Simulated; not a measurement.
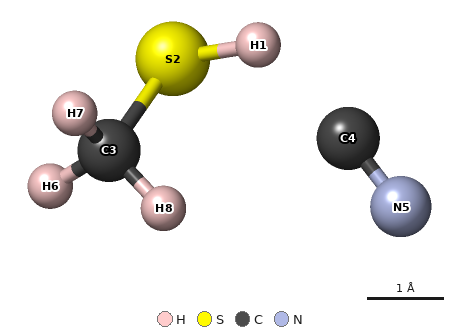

C2H4NS (multiplicity 2), before the saddle-point search. The picture is a ball-and-stick view, seen at a tilt.

The reaction that was planned forms H1–C4 and breaks H1–S2 (atoms numbered from 1 in input order).

Level of theory: UKS PBE0-D4/def2-TZVP.

Input
```yaml
crystal:
  periodic: [false, false, false]
  atoms:
    - {symbol: H, position_ang: [-0.154290, -0.868427, 1.182975]}
    - {symbol: S, position_ang: [-0.689535, -1.225268, -0.057335]}
    - {symbol: C, position_ang: [0.414222, -0.235096, -1.086560]}
    - {symbol: C, position_ang: [-0.722941, 0.655756, 1.761561]}
    - {symbol: N, position_ang: [-0.707963, 1.772756, 2.100208]}
    - {symbol: H, position_ang: [-0.040821, -0.171946, -2.083163]}
    - {symbol: H, position_ang: [1.405407, -0.703682, -1.153657]}
    - {symbol: H, position_ang: [0.495922, 0.775906, -0.664129]}
basis:
  gaussian: {orbitals: def2-TZVP}
magnetization: {spin_polarized: true, initial_magnetization: 1}
hamiltonian: {xc: pbe0, dispersion: d4}
saddle:
  f_tol: 0.01
  max_steps: 50
  order_check: false
  mode_guess:
    - [-0.4118, 0.6901, 0.1825]
    - [0.0986, -0.2130, -0.1240]
    - [-0.0016, -0.0374, -0.0376]
    - [0.3400, -0.2573, 0.1040]
    - [-0.0312, -0.1898, -0.0932]
    - [0.0105, 0.0316, -0.0335]
    - [0.0288, 0.0275, -0.0281]
    - [-0.0333, -0.0518, 0.0300]
```

**What does the optimiser find from here?**

N5 moves most after the best rigid fit: 0.066 Å. Largest moves by element: N 0.066 Å, C 0.032 Å, H 0.027 Å, S 0.004 Å. Some distances before and after: S2–C3 1.805 → 1.796 Å, C3–H6 1.097 → 1.089 Å, C4–N5 1.167 → 1.159 Å. The search converged after 13 steps with a largest force component of 0.00044 eV/Å and a curvature of −4.99 eV/Å² along the mode that it followed. The run took roughly 5 core-minutes on a shared host.

Final geometry:

```xyz
8

H    -0.1629   -0.8601    1.1832
S    -0.6887   -1.2227   -0.0605
C     0.4088   -0.2274   -1.0760
C    -0.7031    0.6313    1.7638
N    -0.6910    1.7577    2.0385
H    -0.0372   -0.1614   -2.0669
H     1.3936   -0.6890   -1.1350
H     0.4805    0.7718   -0.6472
```

The end point in the same view:

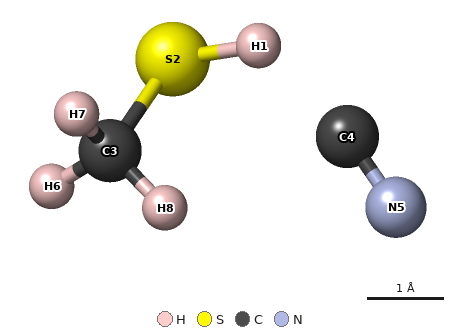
